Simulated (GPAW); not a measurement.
# Screening of a field by 1T-SnBr2 monolayer, part 2 of 2

How does 1T-SnBr2 monolayer screen a perpendicular field?

GPAW 26.7.0; GPAW, PAW setups; layer in a repeated cell with vacuum, relaxation of atoms and in-plane cell (the session's first sound run).

So far. Step 8 (In a field): The dipole is now 0.0439 e Å, against -6.5e-4 in the run without a field.

## Step 9: In a field (continued)

Level of this step: GPAW, PAW setups; slab in vacuum (GPAW).

Table of electrostatic potential energy of an electron (without an applied field's), less the Fermi level, planar mean by z:

| z (Å) | electrostatic potential energy of an electron (without an applied field's), less the Fermi level, planar mean (eV) |
| --- | --- |
| 0 | 5.34 |
| 2 | 5.81 |
| 4 | 5.81 |
| 6 | 5.81 |
| 8 | 4.30 |
| 10 | -2.81 |
| 12 | -5.86 |
| 14 | 4.70 |
| 16 | 4.86 |
| 18 | 4.86 |
| 20 | 4.86 |

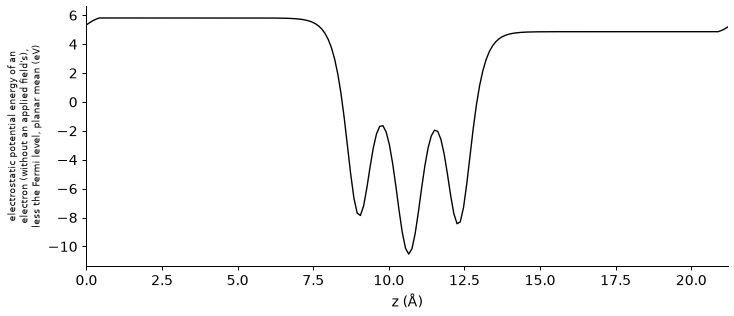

Electrostatic potential energy of an electron (without an applied field's), less the Fermi level, planar mean against z.

The dipole is now 0.0878 e Å, against -6.5e-4 in the run without a field.

## Step 10: In a field

The input, run.py:

```python
import json
import numpy as np
from ase import Atoms
from gpaw import GPAW, PW
from gpaw.external import ConstantElectricField

slab = Atoms(
    ['Br', 'Sn', 'Br'],
    positions=[
        [2.19742, 1.26868, 9.00000],
        [-0.00000, 0.00000, 10.65738],
        [0.00000, 2.53736, 12.31475]],
    cell=[[4.39483, 0.0, 0.0], [-2.19742, 3.80604, 0.0], [0.0, 0.0, 21.3148]],
    pbc=[True, True, False])

slab.calc = GPAW(mode=PW(400), xc='PBE', kpts={'size': (9, 9, 1), 'gamma': True},
                 occupations={'name': 'fermi-dirac', 'width': 0.05}, nbands='200%',
                 convergence={'density': 1e-05}, maxiter=200,
                 poissonsolver={'dipolelayer': 'xy'},
                 external=ConstantElectricField(0.3, [0, 0, 1]),
                 symmetry={'tolerance': 1e-3}, txt='slab.txt')
result = {}
energy = slab.get_potential_energy()
fermi = slab.calc.get_fermi_level()
v = slab.calc.get_electrostatic_potential().mean((0, 1)) - fermi
n = slab.calc.get_pseudo_density().mean((0, 1))
L = slab.cell[2, 2]
z = np.arange(len(v)) * L / len(v)
low, high = slab.positions[:, 2].min(), slab.positions[:, 2].max()
below, above = np.interp([low - 6.8, high + 6.8], z, v)
slopes = [np.interp(x, z, np.gradient(v, z)) for x in (low - 6.8, high + 6.8)]
eps = np.array([[slab.calc.get_eigenvalues(k, s) for k in range(len(slab.calc.get_ibz_k_points()))]
                for s in range(slab.calc.get_number_of_spins())]) - fermi
top, bottom = eps[eps < 0].max(), eps[eps > 0].min()
dipole = slab.get_dipole_moment()[2]
print(f'energy {energy:.4f} eV, Fermi level {fermi:.4f} eV, dipole {dipole:.5f} e A')
print(f'potential 6.8 A off the faces, from the Fermi level: lower {below:.4f} eV, upper {above:.4f} eV')
print(f'slope of the potential there: lower {slopes[0]:.5f}, upper {slopes[1]:.5f} eV/A')
print(f'nearest levels on the mesh: {top:.4f} and {bottom:.4f} eV')
print('magnetic moment', round(slab.get_magnetic_moment(), 3))
result.update(energy=energy, fermi=fermi, dipole=dipole, below=below, above=above, slopes=slopes, edges=[top, bottom],
              z=z.tolist(), v=v.tolist(), n=n.tolist(), positions=slab.positions.tolist(),
              forces=slab.get_forces(apply_constraint=False).tolist(), moments=slab.get_magnetic_moments().tolist())
json.dump(result, open('result.json', 'w'))
```

Run with:

```console
OMP_NUM_THREADS=1 OPENBLAS_NUM_THREADS=1 python run.py
```

The log of the run:

```text
energy -9.5205 eV, Fermi level -3.0117 eV, dipole 0.13171 e A
potential 6.8 A off the faces, from the Fermi level: lower 6.0938 eV, upper 4.6689 eV
slope of the potential there: lower -0.00004, upper 0.00003 eV/A
nearest levels on the mesh: -1.1311 and 1.0244 eV
magnetic moment 0.0
```

The job ended after 66 s (1 thread of AMD EPYC 9B14 (Zen 4), shared host; peak memory 0.38 GiB).

The electrostatic potential energy of an electron (without an applied field's), less the Fermi level, planar mean oscillates, so the rows of the table below give means over windows of 2 Å about each position, cut where the curve ends. Its maxima inside the range that stand out by 2 % of the span (Å: eV): 3.1: 6.09, 9.8: -1.53, 11.5: -1.99. Its minima: 9.1: -7.67, 10.7: -10.5, 12.3: -8.53.

Electrostatic potential energy of an electron (without an applied field's), less the Fermi level, planar mean against z; means over each step:

| z (Å) | electrostatic potential energy of an electron (without an applied field's), less the Fermi level, planar mean (eV) |
| --- | --- |
| 0 | 5.96 |
| 2 | 6.09 |
| 4 | 6.09 |
| 6 | 6.08 |
| 8 | 2.28 |
| 10 | -5.84 |
| 12 | -4.48 |
| 14 | 4.08 |
| 16 | 4.67 |
| 18 | 4.67 |
| 20 | 4.67 |

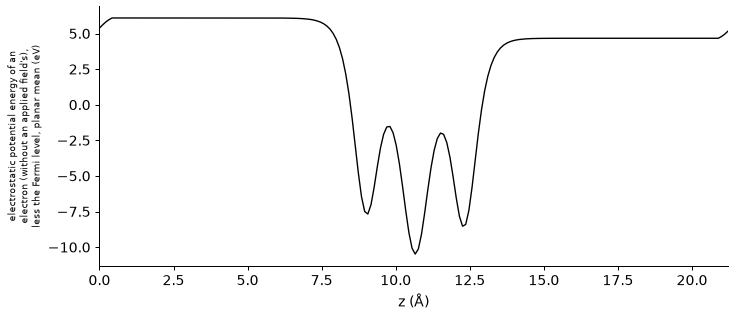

Electrostatic potential energy of an electron (without an applied field's), less the Fermi level, planar mean, plotted against z.

The dipole is now 0.132 e Å, against -6.5e-4 in the run without a field.

## Step 11: The series

The members are put on one axis.

This step: induced dipole against applied field (GPAW 26.7.0).

Dipole along the normal against field:

| field (V/Å) | dipole along the normal (e·Å) |
| --- | --- |
| -0.200 | -0.0878 |
| -0.100 | -0.0439 |
| -0.050 | -0.0219 |
| 0.000 | -6.5e-4 |
| 0.050 | 0.0219 |
| 0.100 | 0.0439 |
| 0.200 | 0.0878 |
| 0.300 | 0.132 |

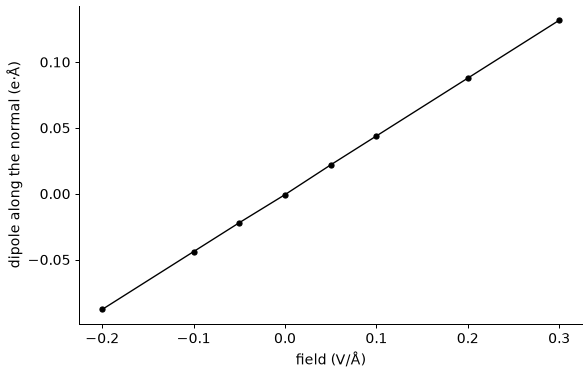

Dipole along the normal, plotted against field.

## Step 12: Outcome

```json
{
 "work function, upper and lower face (Fermi level placed in the gap by the smearing)": "5.345 and 5.340 eV",
 "ionisation energy from the upper face (highest filled level on the mesh)": "6.51 eV",
 "electron affinity from the upper face (lowest empty Kohn-Sham level on the mesh)": "4.35 eV",
 "dipole along the normal": "-6.5e-4 e Å",
 "induced dipole per field": "0.439 e Å per V/Å",
 "out-of-plane polarisability per area, α/(ε0 A)": "4.75 Å"
}
```

What this shows: The field induces 0.439 e Å per V/Å, a polarisable thickness α/(ε0 A) of 4.75 Å beside 3.31 Å between the outermost nuclei. A perfect conductor would give the distance between its two image planes; a dielectric of thickness t gives t(1 - 1/ε). The levels nearest the Fermi level on the mesh lie 2.16 eV apart, so the slab is gapped there: the smearing puts the Fermi level inside the gap, and from either face the ionisation energy is the work function plus 1.2 eV. Both are Kohn-Sham levels on the mesh, and semilocal gaps are too small, so the affinity tends to come out too large and the ionisation energy too small. The induced dipole is linear in the field over this range. The starting lattice was a guess from atomic radii; the relaxation moved it by 24 %. The small printed dipole stands for a step of 7.0 meV from the lower to the upper face, and the probes find 5.8 meV; values this small are near the numerical noise of both. The layer's cell and atoms come from the relaxation; spin-orbit coupling and temperature are left out.

[Logs are printed without paths, hosts, clocks, repeated set-up lines and the standing remarks that a program may print on its own settings, such as how far it seeks lower states.]

[Hosts, paths, dates, database ids (printed as entryN), source tags and the programs' standing remarks are cut or masked in the printed files.]
